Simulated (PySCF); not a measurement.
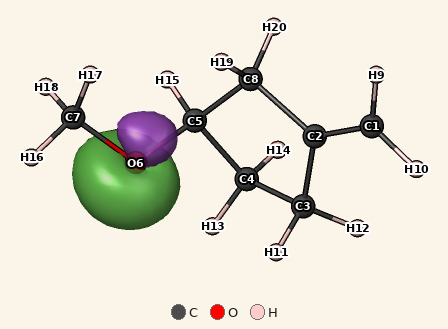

C7H12O, SMILES `C=C1CCC(OC)C1`. Foster–Boys orbitals, occupied; each surface holds about 85 % of the orbital's density. Energies are diagonal elements of the Fock matrix.

Method: M06-2X/cc-pVDZ; geometry: GFN2-xTB; program: PySCF. No frequency check shows the geometry to be a minimum.

Input

```python
import numpy as np
from pyscf import gto, scf, dft, lo
from pyscf.data.elements import chemcore

def solve(mol, dm0=None, hcore=None):
    mf = (dft.UKS if mol.spin else dft.RKS)(mol, xc='m062x')
    mf.grids.level = 3
    mf = mf.density_fit(auxbasis='def2-universal-jkfit')
    mf.conv_tol, mf.max_cycle = 1e-8, 80
    if hcore is not None:
        mf.get_hcore = lambda *args: hcore
    mf.kernel(dm0)
    if not mf.converged:
        mf = mf.newton().run(mf.mo_coeff, mf.mo_occ, max_cycle=30)
    assert mf.converged, 'SCF not converged'
    return mf

mol = gto.M(atom='''
C      2.56883     1.06562     0.27370
C      1.48438     0.34766     0.04464
C      1.25046    -1.06440     0.50488
C      0.09578    -1.56168    -0.36267
C     -0.75813    -0.31064    -0.59122
O     -1.60425    -0.15227     0.53318
C     -2.66601     0.74117     0.34147
C      0.27797     0.81888    -0.72594
H      2.66476     2.07960    -0.07617
H      3.40496     0.66828     0.82328
H      0.94048    -1.05017     1.55210
H      2.14342    -1.68260     0.41981
H     -0.48595    -2.34498     0.11848
H      0.46622    -1.92645    -1.32134
H     -1.38128    -0.39905    -1.49522
H     -3.25616     0.71850     1.25580
H     -2.32110     1.76699     0.16387
H     -3.29467     0.43418    -0.50541
H     -0.10111     1.76266    -0.33325
H      0.53478     0.97156    -1.77652
''', basis='cc-pvdz', charge=0, spin=0, verbose=4)
mf = solve(mol)
occ_all = mf.mo_coeff[:, mf.mo_occ > 0]
occ = occ_all[:, chemcore(mol):]
bo = lo.Boys(mol, occ)
loc = bo.kernel()
for _ in range(5):
    new, stable = bo.stability(return_status=True)
    if stable:
        break
    loc = bo.kernel(new)
fock, s = mf.get_fock(), mf.get_ovlp()
ortho = lo.orth_ao(mol, 'meta_lowdin')
labels = mol.ao_labels(fmt=None)
vir = loc[:, :0]
both = np.hstack([loc, vir])
p = (ortho.T @ s @ both) ** 2
pop = np.array([p[[l[0] == a for l in labels]].sum(0) for a in range(mol.natm)])
spd = np.array([[p[[l[0] == a and l[2][-1] == k for l in labels]].sum(0) for k in 'spd'] for a in range(mol.natm)])
eps = np.einsum('pi,pq,qi->i', both, fock, both)
for i in np.argsort(eps):
    top = np.argsort(-pop[:, i])[:3]
    print('%3d %s %9.4f Eh ' % (i + 1, 'occ' if i < loc.shape[1] else 'vir', eps[i]), '  '.join('%s%d %.3f' % (mol.atom_symbol(a), a + 1, pop[a, i]) for a in top))
np.savez('result.npz', c=both, nocc=loc.shape[1], pop=pop, spd=spd, eps=eps, e=mf.e_tot)
```

Run with:

```sh
OMP_NUM_THREADS=1 python input.py
```

The run took 2 min on 1 thread of AMD EPYC (Zen 3), with other jobs on the host, peak memory 0.8 GiB.

> What does this orbital represent?

Lone pair on O6 (sp2.6-type) (O6 96 %; −14.7 eV).
